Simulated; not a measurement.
# Single-point calculation, with input and output: BOF

BOF, SMILES O=BF, computed with CCSD(T)/aug-cc-pVDZ, RHF.

A bond length was changed on purpose from its optimised value.

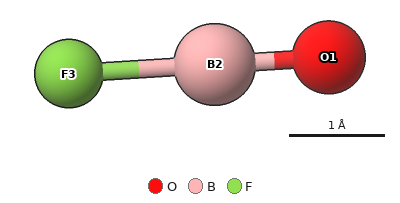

Figure 1. The input geometry (ball-and-stick view, seen at an oblique angle; atoms are numbered from 1 in the order of the input). Bond lengths as drawn: B–F 1.54 Å and B–O 1.21 Å.

**Input file**
```yaml
crystal:
  periodic: [false, false, false]
  atoms:
    - symbol: O
      position_ang: [1.187868, -0.682796, 0.579854]
    - symbol: B
      position_ang: [0.225068, -0.129296, 0.109854]
    - symbol: F
      position_ang: [-1.003400, 0.576800, -0.489800]
basis:
  gaussian:
    orbitals: aug-cc-pVDZ
total_charge: 0
correlation:
  method: ccsd_t
```

Command:
```bash
dft run molecule.yaml --threads 1 --pin off --max-ram 2610MiB --events-out events.jsonl --progress --plain --runs-dir runs
```

**Output**
```
Functional definition: HF
  name "HF"
  exchange = exact_x
  correlation = 0
658 factors; integrals over basis functions are off by at most 6.4e-4 eV
mean field evaluation 1: about -5412.5144 eV, gradient 4.5e1 eV
mean field evaluation 2: about -5412.5151 eV, gradient 4.5e1 eV
mean field evaluation 4: about -5416.5122 eV, gradient 3.2e0 eV
mean field evaluation 8: about -5416.5683 eV, gradient 5.6e-1 eV
mean field evaluation 16: about -5416.5104 eV, gradient 3.2e0 eV
mean field -5416.57013610 eV, -199.0552810184 hartree, gradient 2.2e-6 eV, S^2 0.000000; 0 other end points of the search recorded, 0 dependent functions left out
3 core orbitals not correlated: weight in the atoms' cores, before any rotation towards them, 1.000 or more for the frozen orbitals, at most 0.000 for the correlated occupied ones
reference -5416.57013610 eV, -199.0552810184 hartree; 8, 8 occupied and 58, 58 virtual orbitals, 658 factors
second order -13.23980720 eV of doubles, -0.00000000 eV of singles
cycle   1  -12.72863676 eV  change    5.1e-1 eV  update   1.1e-1
cycle   2  -13.11594608 eV  change   -3.9e-1 eV  update   3.6e-2
cycle   3  -13.22241742 eV  change   -1.1e-1 eV  update   1.8e-2
cycle   4  -13.21189028 eV  change    1.1e-2 eV  update   3.2e-3
cycle   5  -13.20961091 eV  change    2.3e-3 eV  update   1.1e-3
cycle   6  -13.21069753 eV  change   -1.1e-3 eV  update   3.2e-4
cycle   7  -13.21070282 eV  change   -5.3e-6 eV  update   1.0e-4
cycle   8  -13.21064746 eV  change    5.5e-5 eV  update   3.3e-5
cycle   9  -13.21064824 eV  change   -7.8e-7 eV  update   1.4e-5
perturbative correction -0.44492400 eV, -0.0163506554 hartree
Total energy: -5430.22570834 eV, -199.5571140423 hartree
```

**Summary**

- outcome: converged
- total energy: −199.557114 hartree
- SCF energy: −199.055281 hartree
- MP2 energy: −199.541835 hartree
- CCSD energy: −199.540763 hartree
- correlation energy: −0.501833 hartree
- (T) correction: −0.016351 hartree
- basis functions: 69
- T1 diagnostic: 0.020
- SCF solution under orbital rotations: stable
- hardware: 1 thread of Arm Neoverse V2, 24 GiB of memory available, shared host
- wall time: 1.1 s
- peak memory: 0.16 GiB
